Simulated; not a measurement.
**CAlClO (SMILES O=[C-][Al][Cl]) (charge −1, doublet): density, localisation and related maps**

```xyz
4

C     0.8181   -0.0135   -0.6864
Al   -0.4038   -1.6149   -0.6924
Cl   -2.2496   -0.5809    0.2195
O     1.8056    0.6127   -0.8597
```

Geometry: r2SCAN-D4/def2-SVPD.

All numbers below come from isolated molecule in a Gaussian basis; Kohn-Sham density functional theory, functional PBE0.

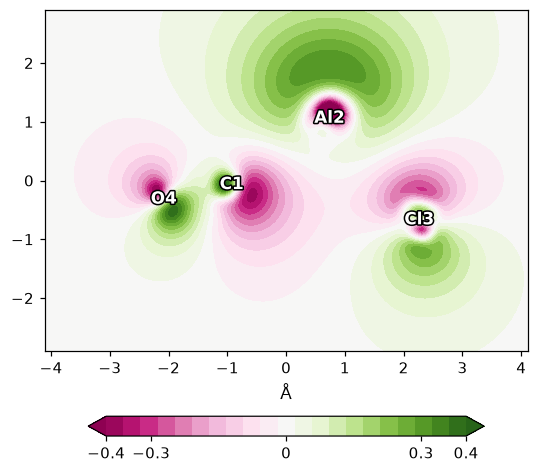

Figure 1. The HOMO−1 (α) on the molecular plane (values in Å⁻³ᐟ²; the overall sign is arbitrary).

### Where does this orbital lie, and at what energy?

Its weight (Hirshfeld) is mainly on Al2 (about 75 %), C1 (about 10 %) and Cl3 (about 10 %); it is symmetric in the molecular plane (an in-plane orbital: σ, lone-pair or in-plane π type). Its energy is −1.03 eV.

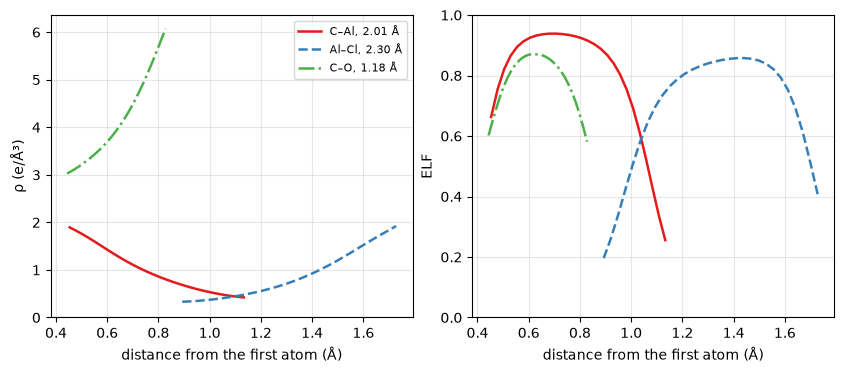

Figure 2. Electron density and ELF along straight lines between neighbouring atoms. The curves leave out the atomic cores.

### Compare the contacts.

C–Al (2.01 Å): ρ is about 0.53 e/Å³ halfway; the ELF peaks at about 0.95 in the valence shell of C, 0.7 Å from its nucleus, and is about 0.70 at the midpoint.
Al–Cl (2.30 Å): ρ at the midpoint is about 0.5 e/Å³; the ELF peaks at about 0.85 in the valence shell of Cl, 0.9 Å from its nucleus, and is about 0.75 at the midpoint.
C–O (1.18 Å): the density is about 3.6 e/Å³ at the midpoint; the ELF peaks at about 0.85 between the atoms (a short, multiple covalent bond).

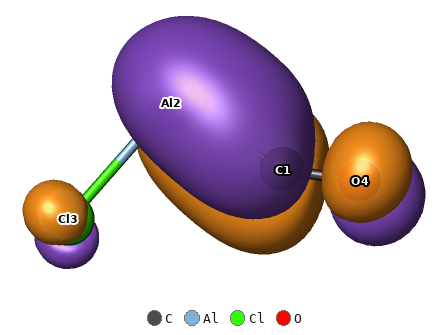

Figure 3. The HOMO (α) at ±0.1 Å⁻³ᐟ² (orange and purple are the two phases), seen at a tilt.

### Where does this orbital lie, and at what energy?

By Hirshfeld shares it lies mainly on C1 (about 40 %), Al2 (about 35 %) and O4 (about 20 %); it changes sign across the molecular plane (π type); π-bonding across C1–Al2; π-antibonding (a node) across C1–O4. Its energy is −0.02 eV.

Time and hardware: the run behind this (4 atoms in its input) took 7.2 s on 2 threads of Intel Xeon 6975P-C (Granite Rapids). Command: `dft run input.yaml --threads 2 --pin off --max-ram 4350MiB --events-out events.jsonl --progress --plain --runs-dir runs`. The host was shared with other jobs. The program was a development build.
